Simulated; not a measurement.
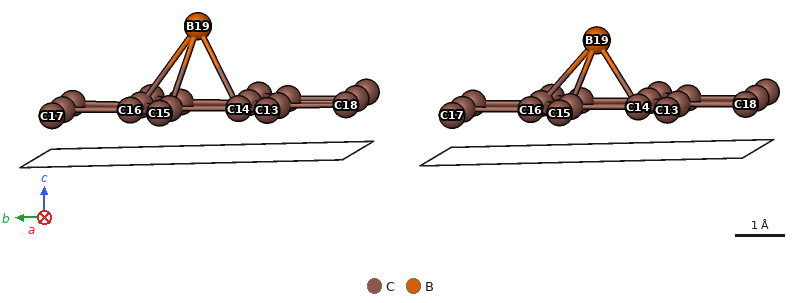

Two geometries of a slab of composition BC$_{18}$, drawn at one scale. One is the start of a relaxation, the other its converged end. Style: ball-and-stick. Shown: the cell of the calculation, outlined in the plane, without the vacuum (origin shifted), from a free direction.

All numbers below come from an electronic-structure code, DFT PBE, scalar-relativistic, plane waves, PAW. Settings: plane-wave cutoff 420 eV; k-point mesh 2 × 2 × 1; occupations fermi dirac; smearing width 0.02 eV; collinear spin; atoms relaxed in a fixed cell; force threshold 0.08 eV/Å; at most 25 steps.

> Which one is relaxed?

The left one is the relaxed one. It is B on graphene monolayer, set down by a guess. The run prepares the start of a later molecular dynamics calculation, from a guessed geometry. Over 5 geometry steps the energy falls by 0.574 eV per cell of the calculation. The largest force component goes from 3.6 to 0.014 eV/Å. The largest move relative to the structure's centre is that of the B atom, 0.30 Å at 10° to the normal (+c side). Largest moves by element: B 0.30 Å, C 0.04 Å. The cell stays as it was. Some distances before and after: B–C 1.646 → 1.956 Å, B–C 1.830 → 2.098 Å, C–C 1.424 → 1.437 Å. Among the angles between lasting bonds that change: C–C–B 125.5° → 120.3°. The program noted that the starting moments weren't kept.

Limits of the set-up: the k-point mesh may be coarse for a cell with partly filled bands; the periodic images lie only 7.4 Å apart, so the values are limited by the cell's size.

Run time: the PBE relaxation behind this (19 atoms in its input) took 1.8 min on one thread of Intel Xeon Platinum 8259CL (Skylake/Cascade Lake), with a peak memory of 0.94 GiB. Command: `dft run input.yaml --threads 1 --pin off --max-ram 3072MiB --backend cpu --events-out ev --progress --plain --runs-dir out`. The host was shared with other jobs. The program was a development build.
